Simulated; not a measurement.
# Ti-Zn stack of (111) layers: lattice stability ahead of a resistivity run

The plan: relax Ti-Zn stack of (111) layers, check its phonons, and, if the lattice is stable, compute its Eliashberg function and ρ(T).

Calculated with an electronic-structure code; DFT LDA, scalar-relativistic, plane waves, PAW; PAW set soft_1.

**1. The structure**

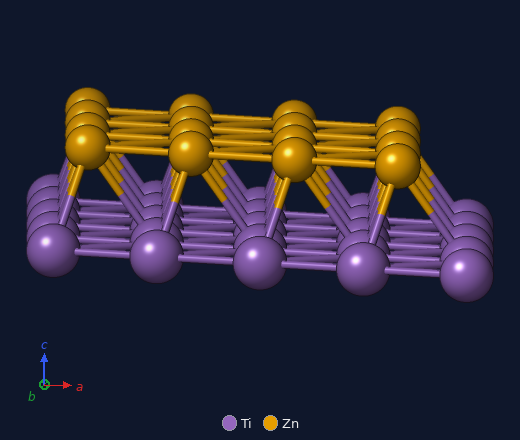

Start, viewed nearly edge on; titanium purple, zinc orange. 4×4×1 cells are drawn. Some periodic images of atoms are drawn too.

The cell holds 2 atoms: 1 Ti and 1 Zn. Its edges and angles: a = 2.776 Å, b = 2.776 Å, c = 13.267 Å, α = 90.0°, β = 90.0°, γ = 120.0°. Vacuum lies along c.

**2. Relaxation**

The structure is brought to rest under this functional.

File input.yaml:

```yaml
crystal:
  lattice:
    - [2.77596, 0.0, 0.0]
    - [-1.38798, 2.40405, 0.0]
    - [0.0, 0.0, 13.26656]
  atoms:
    - { symbol: Ti, position: [0.0, 0.0, 0.4145762] }
    - { symbol: Zn, position: [0.33333333, 0.66666667, 0.5854238] }
  periodic: [true, true, false]
kpoints:
  mp_grid: { grid: [12, 12, 1] }
hamiltonian:
  xc: lda
  pseudopotentials: { kind: paw, paw: { folder: soft_1 }, xc_functional: pbe }
scf:
  occupations: { method: gaussian, width: 0.1 }
output:
  forces: true
  stress: true
  eigenvalues: true
relax:
  adjacent_minimum: "off"
  f_tol: 0.005
  max_steps: 80
  cell: { stress_2d_tol: 0.02 }
```

Started as:

```console
> dft run input.yaml --threads 4 --pin off --max-ram 12288MiB --backend cpu --events-out ev --progress --plain --runs-dir out
```

Numbers of over 12 decimals in the logs are rounded to 6 here.

What it wrote:

```text
Warning: crystal.periodic: the lattice vector that does not repeat stood 0.000° off the slab's normal, 13.267 Å along it as the deck builds it. The run solves the slab on a vector along the normal, 28.333 Å long, with every atom where it was (on the deck's vector they left 11.00 Å outside them, and the widest stretch free of ions among them is 2.27 Å). A fractional position that the run reports is one of the run's ce [...]
crystal.periodic: the lattice vector that does not repeat stood 0.000° off the slab's normal, 13.267 Å along it as the deck builds it. The run solves the slab on a vector along the normal, 28.333 Å long, with every atom where it was (on the deck's vector they left 11.00 Å outside them, and the widest stretch free of ions among them is 2.27 Å). A fractional position that the run reports is one of the run's cell, which [...]
Engine: dft, aarch64-unknown-linux-gnu
Pseudopotentials: kind: paw
Pseudopotential: Ti, paw, valence charge 12, recommended cutoff 420 eV (normal), soft_1/Ti.paw
Pseudopotential: Zn, paw, valence charge 12, recommended cutoff 420 eV (normal), soft_1/Zn.paw
Functional definition: SPW92
  exchange = slater_x
  correlation = pw_c
Crystal: 2 atoms, lattice volume = 189.082 Å³
Basis set: ecut = 420 eV, 3707 PW (Γ)
Bands: 16, of which v1, the nominal top of the filled ones, is band 12 counted from 1 (11 counted from 0)
Symmetry: 6 space group operations
Space group: P3m1 (ITA 156), of the structure as read, at distance tolerance 5.7e-5 Å
k-points: 19 of 144 (time reversal used)
Non-local potential: Ti, projectors of the file, l = 0: 3, l = 1: 2, l = 2: 3, l = 3: 1
Non-local potential: Zn, projectors of the file, l = 0: 2, l = 1: 2, l = 2: 3, l = 3: 1
PAW form: soft (Blöchl's): semilocal exchange-correlation on the pseudo side does not see the compensation charge
PAW frozen core: Ti, regenerated for the run's functional, and the local potential with it (the file was generated under x = pbe(κ = 0.804, μ = 0.219515), c = pbe(β = 0.066725))
PAW frozen core: Zn, regenerated for the run's functional, and the local potential with it (the file was generated under x = pbe(κ = 0.804, μ = 0.219515), c = pbe(β = 0.066725))
PAW one-centre angular grid: Ti, 590 points (default); XC on 64 Gauss nodes
PAW one-centre angular grid: Zn, 590 points (default); XC on 64 Gauss nodes
Initial density: superposition of atomic densities (neutral atoms: chi_scale 0, normalization atom)
Initial wavefunctions: pseudopotential atomic-orbital guess
Functional: x = slater, c = lda
SCF iter   1: F=—  HF=-5697.035509 eV  |F-HF|=—  |Δ(HF+E_count)|=         —  Δρ=4.39e-2  dr2=2.38e1  ethr=3.10e-3  ⟨swp⟩=13.6  Hψ=3004  notcnv=0
preconditioner: auto → LDOS  [metal: Δε(μ)=0.026 eV  Ē_g=5.257 eV  σ=0.100 eV  W_gap=0.14  n_scr=16 (ndim 8)  ℏωp=10.8 eV  f_vac=0.750  D(μ)=4.19/eV (n_scr^D=18)  β→1.0]
SCF iter   2: F=—  HF=-5695.757246 eV  |F-HF|=—  |Δ(HF+E_count)|=    1.28e0  Δρ=4.01e-2  dr2=3.94e0  ethr=3.10e-3  ⟨swp⟩=4.1  Hψ=1017  notcnv=0
SCF iter   3: F=—  HF=-5695.143821 eV  |F-HF|=—  |Δ(HF+E_count)|=   6.13e-1  Δρ=1.49e-2  dr2=1.05e0  ethr=3.10e-3  ⟨swp⟩=3.4  Hψ=959  notcnv=0
SCF iter   4: F=—  HF=-5694.990838 eV  |F-HF|=—  |Δ(HF+E_count)|=   1.53e-1  Δρ=5.48e-3  dr2=6.03e-2  ethr=3.10e-3  ⟨swp⟩=2.1  Hψ=690  notcnv=0
SCF iter   5: F=—  HF=-5694.987762 eV  |F-HF|=—  |Δ(HF+E_count)|=   3.08e-3  Δρ=3.75e-3  dr2=2.24e-2  ethr=2.51e-4  ⟨swp⟩=2.9  Hψ=884  notcnv=0
SCF iter   6: F=—  HF=-5694.983306 eV  |F-HF|=—  |Δ(HF+E_count)|=   4.46e-3  Δρ=9.38e-4  dr2=3.08e-3  ethr=9.33e-5  ⟨swp⟩=2.8  Hψ=515  notcnv=0
SCF iter   7: F=—  HF=-5694.983865 eV  |F-HF|=—  |Δ(HF+E_count)|=   5.59e-4  Δρ=2.82e-4  dr2=3.16e-4  ethr=1.28e-5  ⟨swp⟩=2.3  Hψ=617  notcnv=0
SCF iter   8: F=—  HF=-5694.983951 eV  |F-HF|=—  |Δ(HF+E_count)|=   8.60e-5  Δρ=1.39e-4  dr2=5.01e-5  ethr=1.32e-6  ⟨swp⟩=2.8  Hψ=586  notcnv=0
SCF iter   9: F=—  HF=-5694.983990 eV  |F-HF|=—  |Δ(HF+E_count)|=   3.90e-5  Δρ=3.64e-5  dr2=7.45e-6  ethr=2.09e-7  ⟨swp⟩=3.1  Hψ=640  notcnv=0
SCF iter  10: F=—  HF=-5694.983992 eV  |F-HF|=—  |Δ(HF+E_count)|=   2.47e-6  Δρ=1.50e-5  dr2=5.81e-7  ethr=3.11e-8  ⟨swp⟩=2.7  Hψ=520  notcnv=0
SCF iter  11: F=-5694.983994 eV  HF=-5694.983994 eV  |F-HF|=6.58e-8  |Δ(HF+E_count)|=   1.12e-6  Δρ=3.68e-6  dr2=5.13e-8  ethr=4.17e-10  ⟨swp⟩=10.9  Hψ=2169  notcnv=0
SCF 1 converged in 11 iterations: F = -5694.983994 eV  dr2 = 5.13e-8
  greatest PAW one-centre occupation: 0.998 electrons in one spin orbital (limit 2), on the Ti atom at site 0 (counted from 0), in its partial waves of l = 0
relax step   1: F+E_penalty+E_count = -5694.98399360 eV  Δ(F+E_penalty+E_count) = +0.000e0 eV  max|allowed force component| = 1.780e-1 eV/Å  Δτ_max = 0.0000 Å  P = -6.434 N/m  Ω = 189.082 Å³  fix = [c, alpha, beta]  reactions: c -0.000 N/m  (11 SCF iters, dr2 threshold 1.00e-7 eV, accepted)
Crystal: 2 atoms, lattice volume = 174.779 Å³
Basis set: ecut = 420 eV, 3461 PW (Γ)
Initial density: handed on by an earlier stage of this run
Initial wavefunctions: those handed on with the density
iter 1 solved again at ethr=1.59e-3 eV; its pass at ethr=3.10e-3 eV (dr2=3.82e-1 eV) is discarded
SCF iter   1: F=—  HF=-5695.169335 eV  |F-HF|=—  |Δ(HF+E_count)|=         —  Δρ=6.63e-3  dr2=3.86e-1  ethr=1.59e-3  ⟨swp⟩=1.3  Hψ=2809  notcnv=0
preconditioner: auto → LDOS  [metal: Δε(μ)=0.107 eV  Ē_g=6.990 eV  σ=0.100 eV  W_gap=0.47  n_scr=16 (ndim 8)  ℏωp=11.2 eV  f_vac=0.755  D(μ)=3.27/eV (n_scr^D=16)  β→1.0]
SCF iter   2: F=—  HF=-5695.163885 eV  |F-HF|=—  |Δ(HF+E_count)|=   5.45e-3  Δρ=7.91e-3  dr2=7.30e-2  ethr=1.59e-3  ⟨swp⟩=2.6  Hψ=564  notcnv=0
SCF iter   3: F=—  HF=-5695.142471 eV  |F-HF|=—  |Δ(HF+E_count)|=   2.14e-2  Δρ=1.58e-3  dr2=7.35e-3  ethr=3.04e-4  ⟨swp⟩=2.9  Hψ=815  notcnv=0
SCF iter   4: F=—  HF=-5695.142226 eV  |F-HF|=—  |Δ(HF+E_count)|=   2.45e-4  Δρ=5.02e-4  dr2=6.79e-4  ethr=3.06e-5  ⟨swp⟩=2.5  Hψ=471  notcnv=0
SCF iter   5: F=—  HF=-5695.142368 eV  |F-HF|=—  |Δ(HF+E_count)|=   1.41e-4  Δρ=2.30e-4  dr2=2.31e-4  ethr=2.83e-6  ⟨swp⟩=2.9  Hψ=619  notcnv=0
SCF iter   6: F=—  HF=-5695.142385 eV  |F-HF|=—  |Δ(HF+E_count)|=   1.77e-5  Δρ=8.54e-5  dr2=8.92e-5  ethr=9.62e-7  ⟨swp⟩=3.1  Hψ=538  notcnv=0
SCF iter   7: F=—  HF=-5695.142432 eV  |F-HF|=—  |Δ(HF+E_count)|=   4.64e-5  Δρ=6.38e-5  dr2=1.60e-5  ethr=3.72e-7  ⟨swp⟩=3.1  Hψ=528  notcnv=0
SCF iter   8: F=—  HF=-5695.142430 eV  |F-HF|=—  |Δ(HF+E_count)|=   1.60e-6  Δρ=3.21e-5  dr2=1.69e-6  ethr=6.69e-8  ⟨swp⟩=3.1  Hψ=493  notcnv=0
[...]
SCF iter   7: F=—  HF=-5695.188074 eV  |F-HF|=—  |Δ(HF+E_count)|=   6.86e-5  Δρ=1.07e-4  dr2=3.63e-4  ethr=7.38e-6  ⟨swp⟩=1.7  Hψ=369  notcnv=0  defer=1
SCF iter   8: F=—  HF=-5695.188085 eV  |F-HF|=—  |Δ(HF+E_count)|=   1.16e-5  Δρ=6.52e-5  dr2=1.20e-5  ethr=1.51e-6  ⟨swp⟩=2.1  Hψ=409  notcnv=0  defer=1
SCF iter   9: F=—  HF=-5695.188129 eV  |F-HF|=—  |Δ(HF+E_count)|=   4.33e-5  Δρ=4.24e-5  dr2=3.78e-6  ethr=5.00e-8  ⟨swp⟩=3.1  Hψ=601  notcnv=0  defer=1
SCF iter  10: F=—  HF=-5695.188129 eV  |F-HF|=—  |Δ(HF+E_count)|=   1.38e-7  Δρ=1.49e-5  dr2=5.65e-7  ethr=1.58e-8  ⟨swp⟩=3.4  Hψ=634  notcnv=0  defer=1
SCF iter  11: F=-5695.188129 eV  HF=-5695.188129 eV  |F-HF|=9.69e-8  |Δ(HF+E_count)|=   8.45e-8  Δρ=8.25e-6  dr2=1.50e-7  ethr=8.33e-10  ⟨swp⟩=11.6  Hψ=2135  notcnv=0
SCF 3 converged in 11 iterations: F = -5695.188129 eV  dr2 = 1.50e-7
relax step   3: F+E_penalty+E_count = -5695.18812860 eV  Δ(F+E_penalty+E_count) = -4.570e-2 eV  max|allowed force component| = 2.491e-1 eV/Å  Δτ_max = 0.0455 Å  P = +2.866 N/m  Ω = 157.232 Å³  energy of the carried Pulay correction = +1.299e-3 eV  fix = [c, alpha, beta]  reactions: c +0.000 N/m  (11 SCF iters, dr2 threshold 2.00e-7 eV, accepted)
[...]
relax step   4: F+E_penalty+E_count = -5695.20652897 eV  Δ(F+E_penalty+E_count) = -1.840e-2 eV  max|allowed force component| = 6.859e-2 eV/Å  Δτ_max = 0.0071 Å  P = -0.288 N/m  Ω = 163.319 Å³  energy of the carried Pulay correction = +1.032e-3 eV  fix = [c, alpha, beta]  reactions: c -0.000 N/m  (11 SCF iters, dr2 threshold 2.00e-7 eV, accepted)
[...]
relax step   5: F+E_penalty+E_count = -5695.20795083 eV  Δ(F+E_penalty+E_count) = -1.422e-3 eV  max|allowed force component| = 1.856e-2 eV/Å  Δτ_max = 0.0115 Å  P = -0.046 N/m  Ω = 162.292 Å³  energy of the carried Pulay correction = +1.077e-3 eV  fix = [c, alpha, beta]  reactions: c -0.000 N/m  (9 SCF iters, dr2 threshold 2.00e-7 eV, accepted)
[...]
relax step   6: F+E_penalty+E_count = -5695.20805006 eV  Δ(F+E_penalty+E_count) = -9.922e-5 eV  max|allowed force component| = 3.372e-4 eV/Å  Δτ_max = 0.0040 Å  P = -0.006 N/m  Ω = 162.043 Å³  energy of the carried Pulay correction = +1.087e-3 eV  fix = [c, alpha, beta]  reactions: c -0.000 N/m  (9 SCF iters, dr2 threshold 2.15e-8 eV, accepted)
Initial wavefunctions: pseudopotential atomic-orbital guess (no wavefunctions were taken with the density)
iter 1 solved again at ethr=1.52e-5 eV; its pass at ethr=3.10e-3 eV (dr2=3.65e-3 eV) is discarded
SCF iter   1: F=—  HF=-5695.206846 eV  |F-HF|=—  |Δ(HF+E_count)|=         —  Δρ=1.00e-4  dr2=4.25e-6  ethr=1.52e-5  ⟨swp⟩=4.2  Hψ=3929  notcnv=0
eigensolver tolerance schedule: the retry pair's looser diagonalisation over-reported the residual by 856.38 of it (diagonalisation noise at an unbounded share of the residual, at the tolerance the schedule requests for it); recorded, not acted on — ethr = c·dr2/N_el stays at c = 1.0e-1
preconditioner: auto → LDOS  [metal: Δε(μ)=0.059 eV  Ē_g=7.570 eV  σ=0.100 eV  W_gap=0.32  n_scr=16 (ndim 8)  ℏωp=11.7 eV  f_vac=0.755  D(μ)=1.96/eV (n_scr^D=12)  β→1.0]
SCF iter   2: F=—  HF=-5695.206850 eV  |F-HF|=—  |Δ(HF+E_count)|=   4.47e-6  Δρ=1.46e-4  dr2=4.83e-5  ethr=1.77e-8  ⟨swp⟩=4.9  Hψ=981  notcnv=0
SCF iter   3: F=—  HF=-5695.206853 eV  |F-HF|=—  |Δ(HF+E_count)|=   2.63e-6  Δρ=1.43e-4  dr2=2.01e-5  ethr=1.77e-8  ⟨swp⟩=3.4  Hψ=570  notcnv=0
SCF iter   4: F=—  HF=-5695.206847 eV  |F-HF|=—  |Δ(HF+E_count)|=   5.50e-6  Δρ=3.12e-5  dr2=2.22e-6  ethr=1.77e-8  ⟨swp⟩=2.8  Hψ=532  notcnv=0
SCF iter   5: F=—  HF=-5695.206848 eV  |F-HF|=—  |Δ(HF+E_count)|=   9.09e-7  Δρ=1.00e-5  dr2=8.43e-8  ethr=9.26e-9  ⟨swp⟩=2.3  Hψ=445  notcnv=0
SCF iter   6: F=—  HF=-5695.206848 eV  |F-HF|=—  |Δ(HF+E_count)|=   1.92e-8  Δρ=9.16e-7  dr2=3.08e-9  ethr=3.51e-10  ⟨swp⟩=2.9  Hψ=566  notcnv=0
SCF iter   7: F=—  HF=-5695.206848 eV  |F-HF|=—  |Δ(HF+E_count)|=  9.37e-10  Δρ=2.28e-7  dr2=2.67e-10  ethr=1.29e-11  ⟨swp⟩=3.1  Hψ=625  notcnv=0
SCF iter   8: F=—  HF=-5695.206848 eV  |F-HF|=—  |Δ(HF+E_count)|=  4.60e-10  Δρ=1.60e-7  dr2=3.48e-11  ethr=1.11e-12  ⟨swp⟩=3.8  Hψ=705  notcnv=0
SCF iter   9: F=—  HF=-5695.206848 eV  |F-HF|=—  |Δ(HF+E_count)|=  4.18e-11  Δρ=6.33e-8  dr2=5.72e-12  ethr=1.00e-12  ⟨swp⟩=1.3  Hψ=331  notcnv=0
SCF iter  10: F=-5695.206848 eV  HF=-5695.206848 eV  |F-HF|=6.64e-11  |Δ(HF+E_count)|=  1.82e-12  Δρ=3.12e-8  dr2=1.97e-12  ethr=1.00e-12  ⟨swp⟩=11.4  Hψ=2254  notcnv=0
SCF 7 converged in 10 iterations: F = -5695.206848 eV  dr2 = 1.97e-12
relax step   7: F+E_penalty+E_count = -5695.20684842 eV  Δ(F+E_penalty+E_count) = +1.202e-3 eV  max|allowed force component| = 5.770e-4 eV/Å  Δτ_max = 0.0000 Å  P = -0.002 N/m  Ω = 162.043 Å³  fix = [c, alpha, beta]  reactions: c -0.000 N/m  stress off target by 1.97e-3 N/m on what of the cell is left free  SCF on the basis re-selected at this cell (its energy is not comparable with the rows above)  (10 SCF iters)
basis re-selected at this cell: Δ(F+E_penalty+E_count) = +1.202e-3 eV, ΔP = +0.004 N/m vs the last step (what re-selecting the basis moved, of the pressure what is left beyond the Pulay correction that the steps carried, after the strain that the cell walked since its last selection, with what the two solves' SCF thresholds leave and, on support functions, any second-order correction that the steps lacked; it is no measure of the basis error at this ecutwfc). The dense FFT grid was sized anew with the basis: this SCF ran on 18×18×192 points, the steps before it on 20×20×192, so part of this shift can come from that change (see relax.cell in the input reference). [rest of the remark cut]
SCF converged after 10 iterations
Free energy (F): -5695.206848 eV
Harris-Foulkes:  -5695.206848 eV  (|F-HF|=6.64e-11)
Internal energy: -5695.197069 eV  (E = F + TS)
E sigma→0 (E₀):  -5695.201959 eV
Entropy (-TS):   -0.009780 eV (-4.890 meV/atom)
Fermi energy:    -5.204512 eV
--- Per-component energies (eV) ---
  E_band       = -513.562924
  E_kinetic    = 435.177072
  E_local      = -53855.925766  (includes V_loc(G=0)·N_el)
  E_nonlocal   = 885.222402
  E_hartree    = 26408.046815
  E_xc         = -193.782085
  E_vxc        = -197.829960  (∫ρ·V_xc dr)
  E_paw        = -2818.364930  (= ΣΔE_a)
  E_vpaw       = -596.300237  (= ΣTr[D̂ρ^β])
  E_aug_tail   = -0.000323  (compensation charges beyond the density's cutoff)
  E_ewald      = 23442.546653
  E_core_change = 1.883094  (= ΣΔE_core)
  E_smearing   = -0.009780  (= −TS)
  E_closure    = 0.000000  (closes the sum)
  Σ components = -5695.206848   (vs F -5695.206848, Δ=0.00e0)
--- Forces (eV/Å), atoms counted from 1 ---
  atom   1  Ti     0.00000000    -0.00000000    -0.00063835
  atom   2  Zn    -0.00000000     0.00000000     0.00051563
  max |Σ_I F_I| component: 1.23e-4 eV/Å
--- 2D stress c σ (N/m, compression-positive) ---
       -0.001965      -0.000000      -0.000000
       -0.000000      -0.001965      -0.000000
       -0.000000      -0.000000      -0.000000
  P = ½ c Tr σ = -0.0020 N/m
--- Band table (eV; the first three rows and the last of 19) ---
  k-point 0: bands = [... 8 lower, -11.8752, -11.8752, -8.9680, -6.2563, -5.3425, -3.9132, -3.9132, -1.3724]
  k-point 1: bands = [... 8 lower, -11.9334, -11.8855, -8.6905, -6.0582, -5.2843, -4.1255, -3.6982, -1.5604]
  k-point 2: bands = [... 8 lower, -11.9305, -11.9137, -7.9385, -5.6139, -5.1542, -4.5354, -3.0836, -1.7163]
  k-point 18: bands = [... 8 lower, -12.0814, -5.6908, -5.3814, -4.8399, -4.8264, -3.7801, -1.5673, -1.1377]
--- Relaxed structure (6 steps of the walk, 6 accepted, 1 SCFs on fresh bases) ---
  F+E_penalty+E_count = -5695.20684842 eV   max|allowed force component| = 5.770e-4 eV/Å   (the final SCF, on the basis selected at the relaxed cell)
  cell:  # Å, volume = 162.0433 Å³
    - [2.569822, 0, 0]
    - [-1.284911, 2.225531, 0]
    - [0, 0, 28.333119872512]
  atoms:
    - { symbol: Ti, position: [-2.2355346629892557e-17, -9.251858607474681e-18, 0.192080] }
    - { symbol: Zn, position: [0.333333, 0.666667, 0.276155] }
```

The job ended after 16 s (4 threads of Arm Neoverse V1, shared host; peak memory 0.47 GiB; 60 s of CPU time).

Step by step:

```
step  energy less that of the first step (eV)  largest force component (eV/Å)  volume (Å³)
   1                                   0.0000                          0.1780       189.08
   2                                  -0.1584                          0.2084       174.78
   3                                  -0.2041                          0.2491       157.23
   4                                  -0.2225                          0.0686       163.32
   5                                  -0.2240                          0.0186       162.29
   6                                  -0.2241                          0.0003       162.04
  7*                                  -0.2229                          0.0006       162.04
```

Relaxation steps marked * repeat the geometry before them on a plane-wave basis chosen anew for their cell, so energy and pressure can jump there.

The run keeps the 6 symmetry operations that it works with, so distortions that break them were not tested.

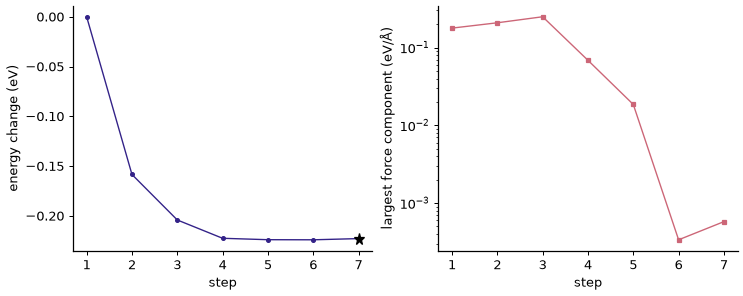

Energy and largest force along the relaxation. Stars mark steps on a basis chosen anew.

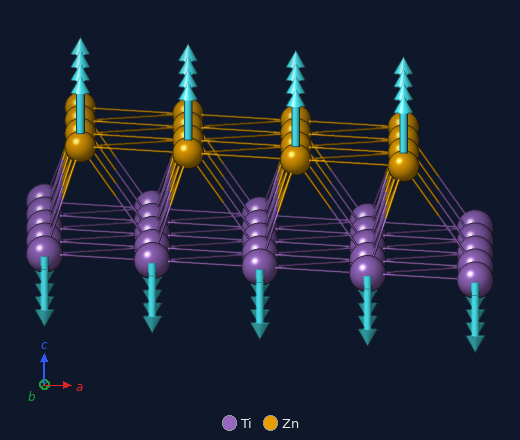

Displacements in the relaxation, exaggerated, measured against the changing cell; the longest in the cell stands for 0.06 Å. 4×4×1 cells are drawn. Some periodic images of atoms are drawn too.

```
cell as run  before  after  change
      a (Å)   2.776  2.570  -7.4 %
      b (Å)   2.776  2.570  -7.4 %
```

The atoms that moved most (Å, along periodic axes as changes of fractional coordinates times the final cell, across vacuum about the mean position):

```
atom     dx     dy      dz  length
 Ti1  0.000  0.000  -0.058   0.058
 Zn2  0.000  0.000   0.058   0.058
```

Final coordinates:

```
Ti Zn
1.0
     2.56982    0.00000    0.00000
    -1.28491    2.22553    0.00000
     0.00000    0.00000   28.33312
Ti Zn
1 1
Cartesian
  0.0000 0.0000 5.4422
  0.0000 1.4837 7.8243
```

This step gave:

```
metallic on mesh  : yes
gap on the k-mesh : 0 eV
```

The relaxation ends with a largest force component of 5.8e-4 eV/Å.

**3. Relaxing tightly for phonons**

Residual forces and stress shift phonon frequencies, so the cell is relaxed again, with tight thresholds and the mesh and smearing of this input.

input.yaml, the sections that differ from step 2:

```yaml
crystal:
  lattice:
    - [2.5698218999, 0.0, 0.0]
    - [-1.28491095, 2.2255310485, 0.0]
    - [0.0, 0.0, 28.3331198725]
  atoms:
    - { symbol: Ti, position: [0.0, 0.0, 0.1920797024] }
    - { symbol: Zn, position: [0.3333333333, 0.6666666667, 0.2761553547] }
  periodic: [true, true, false]
scf:
  occupations: { method: methfessel_paxton, width: 0.2 }
relax:
  adjacent_minimum: "off"
  f_tol: 0.001
  max_steps: 60
  cell: { stress_2d_tol: 0.002 }
# kpoints, hamiltonian, output: as in step 2
```

What it wrote:

```text
[the first part of the log is left out]
  E_xc         = -193.801507
  E_vxc        = -197.855465  (∫ρ·V_xc dr)
  E_paw        = -2818.378317  (= ΣΔE_a)
  E_vpaw       = -596.321558  (= ΣTr[D̂ρ^β])
  E_aug_tail   = -0.000323  (compensation charges beyond the density's cutoff)
  E_ewald      = 23479.762772
  E_core_change = 1.883094  (= ΣΔE_core)
  E_smearing   = 0.003611  (= −TS)
  E_closure    = -0.000000  (closes the sum)
  Σ components = -5695.200858   (vs F -5695.200858, Δ=0.00e0)
--- Forces (eV/Å), atoms counted from 1 ---
[...]
-0.000377       0.000000      -0.000000
        0.000000      -0.000377       0.000000
       -0.000000       0.000000      -0.000000
  P = ½ c Tr σ = -0.0004 N/m
--- Band table (eV; the first three rows and the last of 19) ---
[...]
--- Relaxed structure (4 steps of the walk, 4 accepted, 1 SCFs on fresh bases) ---
[...]
cell:  # Å, volume = 161.7277 Å³
    - [2.567318, 2.883936491893915e-11, 0]
    - [-1.283659, 2.223363, 0]
    - [0, 0, 28.3331198725]
  atoms:
    - { symbol: Ti, position: [0, -2.7755575615627943e-17, 0.191988] }
    - { symbol: Zn, position: [0.333333, 0.666667, 0.276247] }
```

The job ended after 11 s (4 threads; peak memory 0.44 GiB; 39 s of CPU time).

Little changed from the start: no atom moved by 0.005 Å and no cell edge by 0.1 %.

[end of part 1 of 2]

[Logs are printed without paths, hosts, clocks, repeated set-up lines and the standing remarks that a program may print on its own settings, such as how far it seeks lower states.]

[Hosts, paths, dates, database ids (printed as entryN), source tags and the programs' standing remarks are cut or masked in the printed files.]
